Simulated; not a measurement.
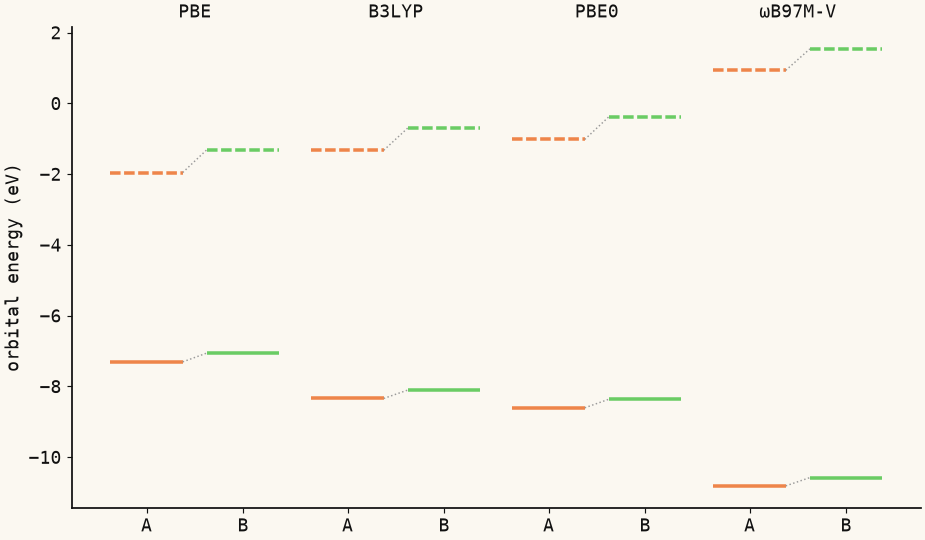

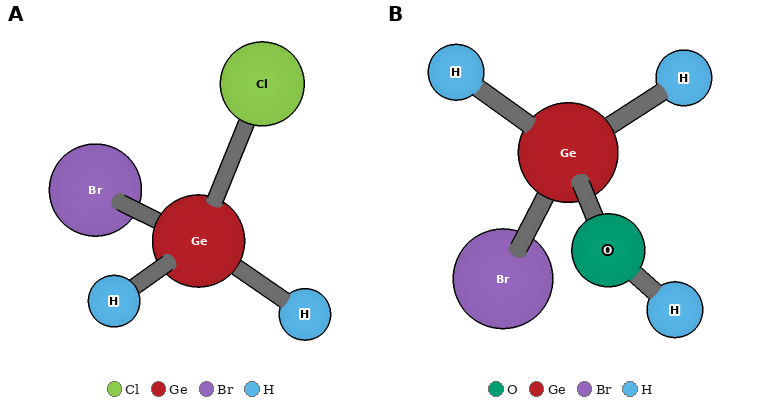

One change: A, GeH₂BrCl (SMILES [Cl][GeH2][Br]), becomes B, GeH₃OBr (SMILES [OH][GeH2][Br]). Cl on Ge is replaced by OH. HOMO (solid) and LUMO (dashed) computed in def2-TZVPP at PBE0-D4/def2-TZVP geometries, both minima by their frequencies, gas phase. Empty levels above zero depend strongly on the basis.

Q: What does the change do to HOMO and LUMO?

A: PBE: the HOMO rises by 0.25 eV, the LUMO rises by 0.64 eV, and the separation goes from 5.35 to 5.75 eV. B3LYP: the HOMO rises by 0.24 eV, the LUMO rises by 0.63 eV, and the separation goes from 7.01 to 7.41 eV. PBE0: the HOMO rises by 0.24 eV, the LUMO rises by 0.64 eV, and the separation goes from 7.58 to 7.98 eV. ωB97M-V: the HOMO rises by 0.23 eV, the LUMO rises by 0.61 eV, and the separation goes from 11.74 to 12.12 eV.

Q: Do the functionals agree on the effect?

A: They agree on the direction for both levels; the HOMO shift lies between 0.23 and 0.25 eV and the LUMO shift between 0.61 and 0.64 eV, while the separations themselves differ by up to 6.4 eV between functionals.
